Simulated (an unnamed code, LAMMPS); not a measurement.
# A ladder of settings on liquid Al48Cu52 (at. %) at 1200 K (61 atoms), part 2 of 2

One fixed geometry of liquid Al48Cu52 (at. %) at 1200 K (61 atoms) is solved on a ladder of settings. A setting counts as converged where the r.m.s. difference of forces stays under 1 % of the r.m.s. force.

unnamed code; Kohn-Sham DFT, PBE, PAW (set soft_2), plane waves.

The cell: 29 Al and 32 Cu. The starting topology of bonds comes from the classical model.

So far. Step 4 (Γ point alone): Forces differ from the reference by 148 meV/Å r.m.s., 21 % of their size, far over a tolerance of 1 %; the energy by +98 meV/atom and the pressure by +0.058 GPa. The setting is coarser than the default on purpose.

### Step 5. Support functions low

The cell is solved in localised support functions. The level low gives here a grid of 48×48×48 points and a radius of 3.81 Å.

This step: Kohn-Sham DFT, PBE, PAW (set soft_2), localised support functions (low) (unnamed code).

File input.yaml:

```yaml
crystal:
  lattice:
    - [9.83588, 0.0, 0.0]
    - [0.0, 9.83588, 0.0]
    - [0.0, 0.0, 9.83588]
  atoms:
    [... the 61 atom lines of step 3 ...]
kpoints:
  mp_grid: { grid: [2, 2, 2] }
hamiltonian:
  xc: pbe
scf:
  occupations: { method: methfessel_paxton, width: 0.15 }
  eigensolver: { kind: { support_functions: { accuracy: low } } }
  max_iter: 150
output:
  forces: true
  stress: true
```

Launch:

```console
dft run input.yaml --threads 4 --pin off --max-ram 8192MiB --backend cpu --events-out ev --progress --plain --runs-dir out
```

Numbers of over 12 decimals in the logs are rounded to 6 here.

What it wrote:

```text
Warning: scf.eigensolver.kind.support_functions: disabling space-group detection — the functions' gradient is summed over unrotated k-points, so no spatial operation reduces the k-mesh or symmetrises the density; time reversal is kept, so that k and −k are solved as one point where they differ and the mesh holds both, and exact exchange and, on two spinor components, a DFT+U term hold to it where the run has them: [...]
settings of this run that can trade accuracy for cost: scf.eigensolver.kind.support_functions; scf.eigensolver.kind.support_functions.accuracy: low [...]
[...]
Crystal: 61 atoms, lattice volume = 951.568 Å³
Basis set: ecut = 420 eV, 18805 PW (Γ), exchange–correlation on 144×144×144 points (8 copies of the dense FFT grid, shifted against one another)
Bands: 417, of which v1, the nominal top of the filled ones, is band 348 counted from 1 (347 counted from 0)
Symmetry: 1 space group operations
k-points: 8
[...]
Eigensolver: Support functions (low, 48×48×48 points, laid for a spacing of at most 0.228497 Å, radius 3.807904 Å, 1 species' potentials softened for the grid, 2 wholly corrected for its errors in the mean over positions, 2 with the egg-box correction, energy correction by stochastic trace)
[...]
SCF iter   1: F=—  HF=-227621.238089 eV  |F-HF|=—  |Δ(HF+E_count)|=         —  Δρ=2.63e-1  dr2=5.95e2  ethr=1.00e-1
[...]
SCF iter  13: F=—  HF=-227584.968267 eV  |F-HF|=—  |Δ(HF+E_count)|=   3.08e-3  S|Δr|=    0.00e0  Δρ=1.08e-4  dr2=6.78e-5  ethr=3.07e-8  κ⁻¹=1.0e-6(r=7)
SCF iter  14: F=-227584.970893 eV  HF=-227584.970898 eV  |F-HF|=5.79e-6  |Δ(HF+E_count)|=   2.63e-3  S|Δr|=    0.00e0  Δρ=3.14e-5  dr2=6.16e-6  ethr=9.76e-9
SCF 1 converged in 14 iterations: F = -227585.016658 eV  dr2 = 6.16e-6
[...]
SCF converged after 14 iterations
[...]
Free energy (F): -227585.016658 eV
[...]
Internal energy: -227585.017918 eV  (E = F + TS)
E sigma→0 (E₀):  -227585.016973 eV
Entropy (-TS):   0.001260 eV (0.021 meV/atom)
Fermi energy:    10.483937 eV
[...]
Σ components = -227585.016658   (vs F -227585.016658, Δ=0.00e0)
--- Forces (eV/Å), atoms counted from 1 ---
  atom   1  Al    -1.58267779     0.99059932    -0.34315919
  atom   2  Al    -0.09976777    -0.44523914     0.07763026
  atom   3  Al    -0.32833060     0.30769029     0.13711614
  atom   4  Al     0.94161716    -0.03534587     0.15256430
[...]
atom  61  Cu    -0.20629518     0.31626051     0.04358385
  max |Σ_I F_I| component: 9.48e-3 eV/Å
--- Stress (GPa, compression-positive) ---
       -2.516348      -1.025221      -0.147093
       -1.025221      -2.529012       0.386161
       -0.147093       0.386163      -1.803774
  P = ⅓ Tr σ = -2.2830 GPa (-22.830 kbar)
--- Band table (eV; the first three rows and the last of 8) ---
[...]
guard bands above this table: 57 of the run's 417 bands (output.publish_guard_bands: true publishes all)
[...]
```

It took 83 s on 4 threads of Intel Xeon 6975P-C (Granite Rapids), shared host; peak memory 2.4 GiB.

The program notes that the band table was not solved further than the SCF left it and it switched symmetry off.

Keys that differ from the reference: support_functions.accuracy = "low" and scf.max_iter = 150.

Forces differ from the reference by 0.95 meV/Å r.m.s., 0.14 % of their size, well within a tolerance of 1 %; the energy by -2.0 meV/atom.

### Step 6. Functional revPBE

This functional strengthens the gradient correction of exchange, which tends to weaken binding against PBE.

This step: Kohn-Sham DFT, revPBE, PAW (set soft_2), plane waves (unnamed code).

input.yaml, the sections that differ from step 5:

```yaml
hamiltonian:
  xc: revpbe
scf:
  occupations: { method: methfessel_paxton, width: 0.15 }
output:
  forces: true
  stress: true
  populations: true
  dos:
    method: { smearing: { sigma: 0.15 } }
    de: 0.1
    projected: { site_lists: { Al: [Al], Cu: [Cu] } }
  eigenvalues: true
# crystal, kpoints: as in step 5
```

What it wrote:

```text
[...]
Crystal: 61 atoms, lattice volume = 951.568 Å³
Basis set: ecut = 420 eV, 18805 PW (Γ), exchange–correlation on 144×144×144 points (8 copies of the dense FFT grid, shifted against one another)
Bands: 417, of which v1, the nominal top of the filled ones, is band 348 counted from 1 (347 counted from 0)
Symmetry: 1 space group operations
[...]
k-points: 8
[...]
SCF iter   1: F=—  HF=-227765.228259 eV  |F-HF|=—  |Δ(HF+E_count)|=         —  Δρ=6.56e-3  dr2=4.19e-1  ethr=1.77e-3  ⟨swp⟩=5.8  Hψ=12726  notcnv=0  defer=54
[...]
SCF iter  11: F=-227765.175268 eV  HF=-227765.175269 eV  |F-HF|=5.43e-8  |Δ(HF+E_count)|=   1.14e-9  S|Δr|=    0.00e0  Δρ=2.40e-6  dr2=5.01e-8  ethr=1.44e-11  ⟨swp⟩=8.8  Hψ=13552  notcnv=0
SCF 1 converged in 11 iterations: F = -227765.175268 eV  dr2 = 5.01e-8
[...]
SCF converged after 11 iterations
[...]
Free energy (F): -227765.175268 eV
[...]
Internal energy: -227765.175327 eV  (E = F + TS)
E sigma→0 (E₀):  -227765.175283 eV
Entropy (-TS):   0.000058 eV (0.001 meV/atom)
Fermi energy:    10.579065 eV
[...]
--- Forces (eV/Å), atoms counted from 1 ---
  atom   1  Al    -1.62652409     0.99957198    -0.37954888
  atom   2  Al    -0.09225023    -0.49149115     0.05031798
  atom   3  Al    -0.30347720     0.33757121     0.14045788
  atom   4  Al     1.01610782    -0.07860708     0.14210353
  atom   5  Al     1.26226240    -0.94087905     1.15724527
  atom   6  Al    -1.00792612     0.61293825    -1.43401636
  atom   7  Al     0.96909609     0.45948708    -0.84930633
  atom   8  Al    -1.04590277    -0.16163716    -1.62971878
  atom   9  Al    -0.05622391     0.59433825    -1.04992344
  atom  10  Al    -0.16140176     0.12274656     3.53812108
  atom  11  Al     0.51372037    -1.12756322     0.66329879
  atom  12  Al     0.20959664    -0.07722224    -1.17177346
  atom  13  Al    -0.01355482    -0.17727665    -0.46379365
  atom  14  Al     0.55819373    -0.56675448    -0.82630831
[...]
atom  60  Cu    -0.30799158    -0.36984042     0.68056192
  atom  61  Cu    -0.20129365     0.34738321     0.04570939
  max |Σ_I F_I| component: 2.03e-5 eV/Å
--- Stress (GPa, compression-positive) ---
       -0.658935      -1.017673      -0.150078
       -1.017673      -0.714083       0.393211
       -0.150078       0.393211       0.020854
  P = ⅓ Tr σ = -0.4507 GPa (-4.507 kbar)
--- Band table (eV; the first three rows and the last of 8) ---
[...]
--- Löwdin populations: 61 sites ---
  site symbol       q [e]
     0     Al      3.2360
     1     Al      3.4065
     2     Al      3.3454
[...]
60     Cu     18.4945
  spilling = 0.006578 (of n_electrons = 695.000000)
```

Wall time 64 s (4 threads); peak memory 7.1 GiB.

Forces differ from the reference by 34 meV/Å r.m.s., 4.9 % of their size; the pressure by +1.8 GPa.

### Step 7. All settings compared

Each row is set against the plane-wave reference (Kohn-Sham DFT, PBE, PAW (set soft_2), plane waves; r.m.s. force component 0.700 eV/Å). Energies are set beside the reference only for runs with its functional, potentials and electron count. Times are for 4 threads of Intel Xeon 6975P-C (Granite Rapids), shared host. The reference's time includes Bader charges, the DOS and grids, which some other runs skip.

| run | Δ force, r.m.s. (meV/Å) | share of r.m.s. force (%) | Δ energy (meV/atom) | Δ pressure (GPa) | cycles | time | host memory (GiB) |
| --- | --- | --- | --- | --- | --- | --- | --- |
| reference | - | - | - | - | 11 | 3.8 min | 7.1 |
| Γ point alone | 148 | 21.2 | 98.3 | 0.0584 | 11 | 7.6 s | 1.6 |
| support functions low | 0.951 | 0.136 | -1.97 | 0.0119 | 14 | 83 s | 2.4 |
| functional revPBE | 34.4 | 4.92 | - | 1.84 | 11 | 64 s | 7.1 |

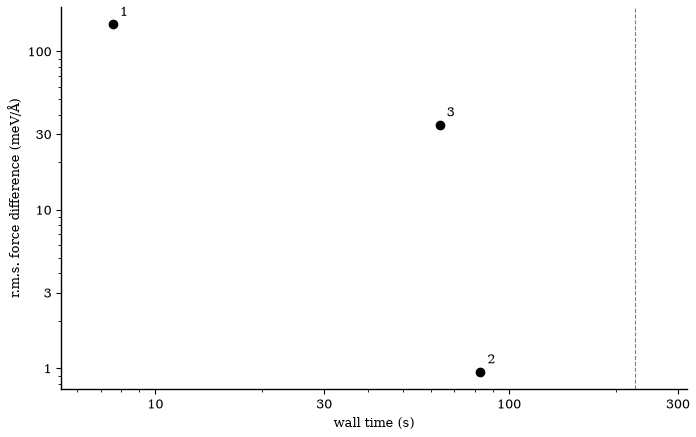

Force difference from the reference against wall time; the dashed line marks the reference's time. Points: 1 Γ point alone; 2 support functions low; 3 functional revPBE.

### Step 8. What the reference run shows

The comparisons rest on this run, so its electronic structure is set out here.

Length of the force by element:

| element | coordination | atoms | mean length of the force (eV/Å) | spread | least | most |
| --- | --- | --- | --- | --- | --- | --- |
| Al | all | 29 | 1.14 | 0.696 | 0.353 | 3.46 |
| Cu | all | 32 | 0.993 | 0.457 | 0.141 | 1.89 |

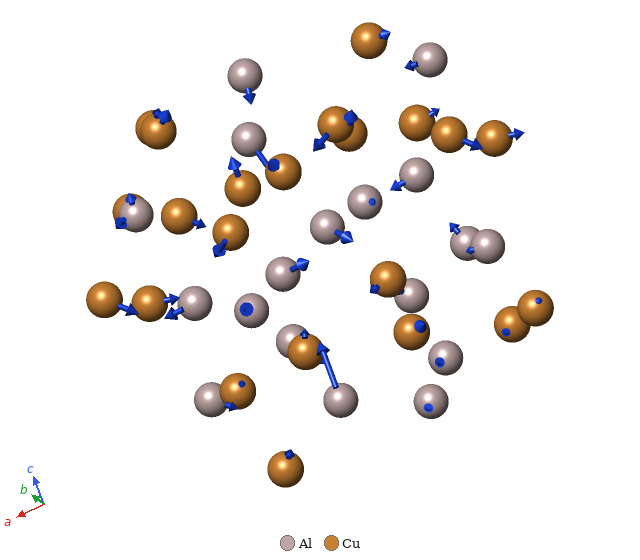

Forces as arrows; the longest in the cell is 3.46 eV/Å. Drawn is a slice 6 Å thick, seen at a slant to the ac plane.

Bader charges by element:

| element | coordination | atoms | mean Bader charge (e) | spread | least | most |
| --- | --- | --- | --- | --- | --- | --- |
| Al | all | 29 | 0.685 | 0.267 | 0.0094 | 1.15 |
| Cu | all | 32 | -0.599 | 0.257 | -1.32 | -0.275 |

States in the cell by windows of 1 eV, zero at the Fermi level; the larger projections on atomic orbitals stand beside the total:

| from (eV) | to (eV) | total | Cu d | Al p | Al s | Cu s |
| --- | --- | --- | --- | --- | --- | --- |
| -10 | -9 | 5.0 | 0.0 | 1.1 | 2.1 | 1.7 |
| -9 | -8 | 8.9 | 0.2 | 3.0 | 3.5 | 2.1 |
| -8 | -7 | 9.7 | 0.4 | 3.8 | 3.3 | 2.1 |
| -7 | -6 | 16.0 | 1.8 | 6.6 | 4.7 | 2.8 |
| -6 | -5 | 20.5 | 6.2 | 7.1 | 4.0 | 2.9 |
| -5 | -4 | 66.8 | 50.5 | 9.5 | 2.7 | 3.7 |
| -4 | -3 | 147.8 | 133.6 | 9.4 | 1.6 | 2.3 |
| -3 | -2 | 114.6 | 102.4 | 7.7 | 2.1 | 1.7 |
| -2 | -1 | 29.5 | 12.8 | 10.2 | 3.0 | 2.4 |
| -1 | 0 | 19.9 | 4.1 | 8.6 | 3.3 | 2.7 |
| 0 | 1 | 24.4 | 2.6 | 11.3 | 4.3 | 3.6 |
| 1 | 2 | 23.9 | 1.6 | 10.7 | 4.1 | 3.8 |
| 2 | 3 | 21.2 | 1.0 | 9.0 | 3.2 | 3.8 |
| 3 | 4 | 26.0 | 0.8 | 11.2 | 3.1 | 4.0 |

The stored curve holds about 439 of the 695 electrons; the rest, give or take the few that broadening carries across the Fermi level, lie in deeper levels below its range.

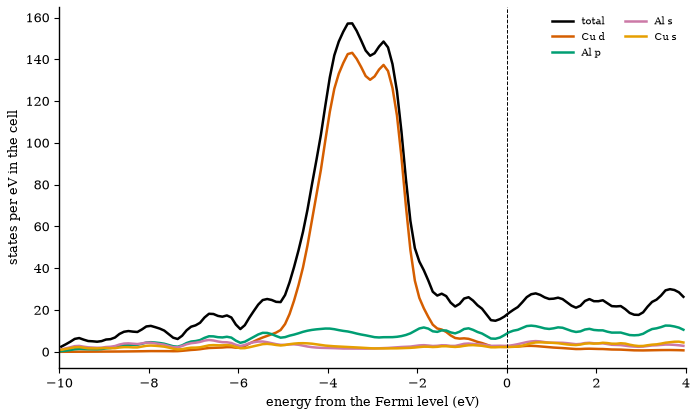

Total and projected density of states, with the broadening of the input.

The levels nearest the highest filled one (over half full), pooled over k-points and spins:

| level less the highest filled one (eV) | occupation |
| --- | --- |
| -0.0483 | 1.60 |
| -0.0238 | 1.37 |
| -0.0211 | 1.34 |
| -0.0111 | 1.23 |
| -0.0075 | 1.19 |
| 0 | 1.11 |
| 0.0267 | 0.811 |
| 0.056 | 0.505 |
| 0.0584 | 0.482 |
| 0.0803 | 0.294 |
| 0.0903 | 0.221 |
| 0.0969 | 0.178 |

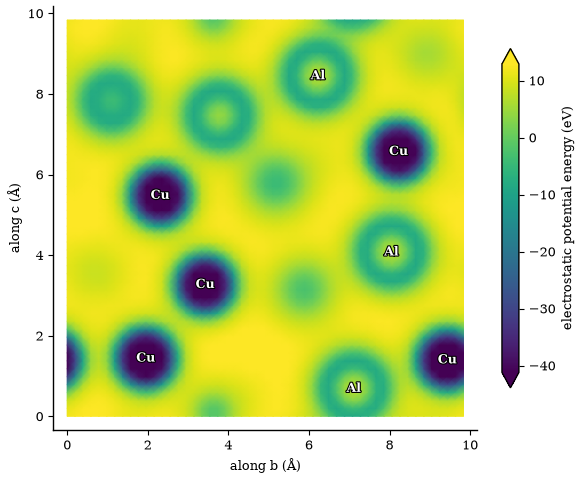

Electrostatic potential energy in the bc plane at fractional x = 0.599, with atoms of Al and Cu within 0.2 Å of it. With pseudopotentials it is smooth inside the atoms' cores, unlike the true potential.

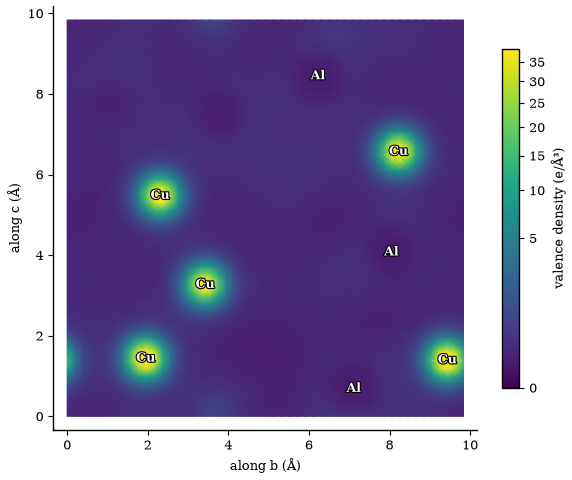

Valence density in the bc plane at fractional x = 0.599, with atoms of Al and Cu within 0.2 Å of it. It is the smooth field of the valence electrons, not physical close to the nuclei. The colour scale is stretched toward low values.

Mean Bader charges: Al +0.69, Cu -0.60 e. Within 0.4 eV of the Fermi level the largest share is Al p (52 % of the projected weight).

### Step 9. Structure statistics

Bonds and neighbours are counted at the geometry of the runs.

Density 4.91 g/cm³, 15.60 Å³ an atom.

Pair distribution functions g(r), in bins of 0.2 Å:

| r (Å) | total | Cu-Cu | Cu-Al | Al-Al |
| --- | --- | --- | --- | --- |
| 2.10 | 0.04 | 0.16 | 0.00 | 0.00 |
| 2.30 | 0.97 | 1.78 | 0.88 | 0.17 |
| 2.50 | 1.70 | 1.80 | 1.96 | 1.01 |
| 2.70 | 2.62 | 2.25 | 3.02 | 2.21 |
| 2.90 | 1.84 | 1.68 | 1.75 | 2.23 |
| 3.10 | 1.34 | 0.72 | 1.52 | 1.69 |
| 3.30 | 0.81 | 0.41 | 1.13 | 0.60 |
| 3.50 | 0.58 | 0.19 | 0.79 | 0.58 |
| 3.70 | 0.49 | 0.58 | 0.39 | 0.60 |
| 3.90 | 0.55 | 0.77 | 0.49 | 0.42 |
| 4.10 | 0.72 | 1.01 | 0.70 | 0.43 |
| 4.30 | 0.89 | 1.00 | 0.79 | 0.96 |
| 4.50 | 0.96 | 1.21 | 0.84 | 0.94 |
| 4.70 | 1.27 | 1.04 | 1.29 | 1.51 |

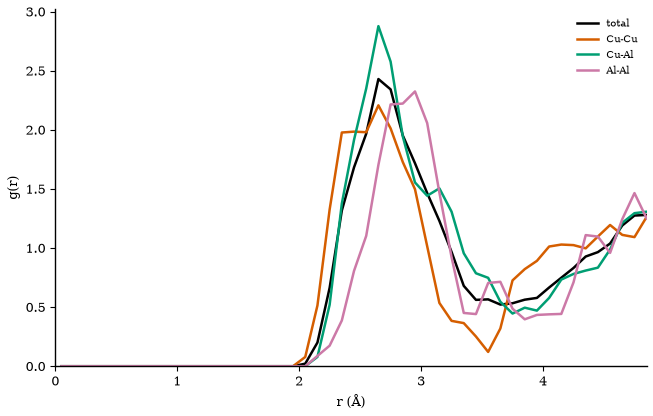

Pair distribution functions, lightly smoothed.

Bonds by pair of elements; cutoffs follow the first minimum of g(r), held within bounds set by covalent radii, and pairs that aren't listed don't count as bonded:

| pair A-B | cutoff (Å) | bonds | mean length (Å) | spread (Å) | shortest (Å) | B about A | A about B |
| --- | --- | --- | --- | --- | --- | --- | --- |
| Cu-Cu | 3.32 | 83 | 2.70 | 0.269 | 2.20 | 5.19 | 5.19 |
| Cu-Al | 3.43 | 198 | 2.85 | 0.293 | 2.29 | 6.19 | 6.83 |
| Al-Al | 3.43 | 72 | 2.89 | 0.234 | 2.26 | 4.97 | 4.97 |

The cutoff for Cu-Al falls short of the minimum of g(r), so counts run low and odd coordinations can be artefacts.

How many atoms have how many bonded neighbours:

| element | mean | 8 | 9 | 10 | 11 | 12 | 13 | 14 |
| --- | --- | --- | --- | --- | --- | --- | --- | --- |
| Al | 11.8 | 1 | 2 | 1 | 7 | 7 | 9 | 2 |
| Cu | 11.4 | 0 | 2 | 4 | 9 | 14 | 3 | 0 |

Local excerpt of 14 atoms (numbers count through the whole input) about Al10, which bears the longest force; x, y, z are measured from there.

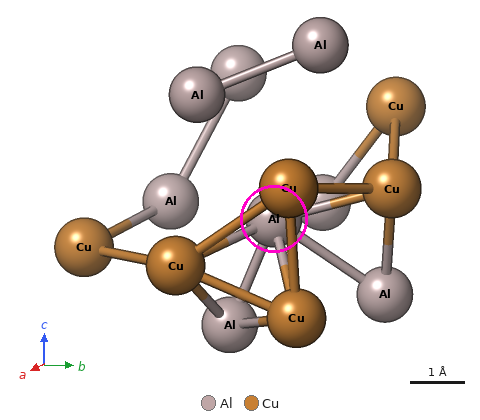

The atoms of the table, within 3.6 Å (arrows a, b, c point along x, y, z); some may hide others; the central atom is ringed.

| atom | x | y | z | distance (Å) | bonds | Fx | Fy | Fz (eV/Å) |
| --- | --- | --- | --- | --- | --- | --- | --- | --- |
| Al10 | 0.00 | 0.00 | 0.00 | 0.00 | 9 | -0.10 | 0.17 | 3.45 |
| Al20 | -0.02 | -0.89 | -2.08 | 2.26 | 13 | -0.43 | -0.85 | -2.30 |
| Cu51 | -0.12 | 2.31 | 0.70 | 2.42 | 12 | -0.18 | -0.06 | 0.64 |
| Cu40 | 1.65 | 1.04 | -1.56 | 2.50 | 13 | -0.93 | 1.06 | 0.24 |
| Cu60 | 2.23 | -1.17 | -0.59 | 2.58 | 12 | -0.29 | -0.33 | 0.62 |
| Cu36 | 2.16 | 1.06 | 1.01 | 2.61 | 12 | -0.08 | -0.28 | 0.22 |
| Al12 | -1.12 | 1.82 | -1.52 | 2.62 | 13 | 0.18 | -0.03 | -1.14 |
| Al8 | 0.87 | -1.23 | 2.45 | 2.88 | 12 | -1.01 | -0.17 | -1.60 |
| Al15 | -2.91 | -0.06 | -0.17 | 2.91 | 13 | 0.42 | -0.58 | 0.16 |
| Al23 | -1.58 | -2.62 | -0.08 | 3.07 | 12 | 0.30 | -0.56 | 0.04 |
| Al1 | 0.01 | 0.93 | 3.38 | 3.51 | 11 | -1.58 | 0.99 | -0.34 |
| Cu30 | -2.60 | 1.52 | 1.81 | 3.51 | 9 | 0.75 | -0.31 | -0.02 |
| Al19 | -2.34 | -1.54 | 2.31 | 3.63 | 13 | 0.36 | -0.21 | 0.43 |
| Cu56 | 0.85 | -3.49 | -0.60 | 3.64 | 12 | 0.69 | 0.59 | -0.60 |

The column of bonds counts only the pairs Cu-Cu within 3.32 Å, Cu-Al within 3.43 Å, Al-Al within 3.43 Å; other neighbours, such as metal atoms beside each other in a compound, aren't counted, and periodic images can show an atom twice.

### Step 10. Summary of results

- free energy per atom: -3730.8999 eV/atom
- pressure: -2.295 GPa
- r.m.s. force component: 0.7001 eV/Å
- wall time of the 4 DFT runs: 6.4 min

In words: No finished run tests a higher cutoff or a denser k-mesh on its own, so convergence there is open, and in a cell without a clear gap sampling can be the largest error. Of the numerical variants, support functions low (0.14 %) stays within 1 % of the reference; Γ point alone (21 %) lies over 1 %. The change to functional revPBE moves the forces by 34 meV/Å r.m.s. (4.9 %). Differences between support functions and plane waves include what basis error the plane-wave run still has.

17 levels are partly filled, by over 2 % (on the run's k-points), as in a metal.

What to keep in mind: The force components of 0.70 eV/Å r.m.s. hold both thermal displacement and the mismatch between the potential that made the cell and DFT. The pressure of -2.3 GPa is that of one thermal frame, in which the classical model's bond lengths enter as well as the volume, without the kinetic term.

[Logs are printed without paths, hosts, clocks, repeated set-up lines and the standing remarks that a program may print on its own settings, such as how far it seeks lower states.]

[Hosts, paths, dates, database ids (printed as entryN), source tags and the programs' standing remarks are cut or masked in the printed files.]
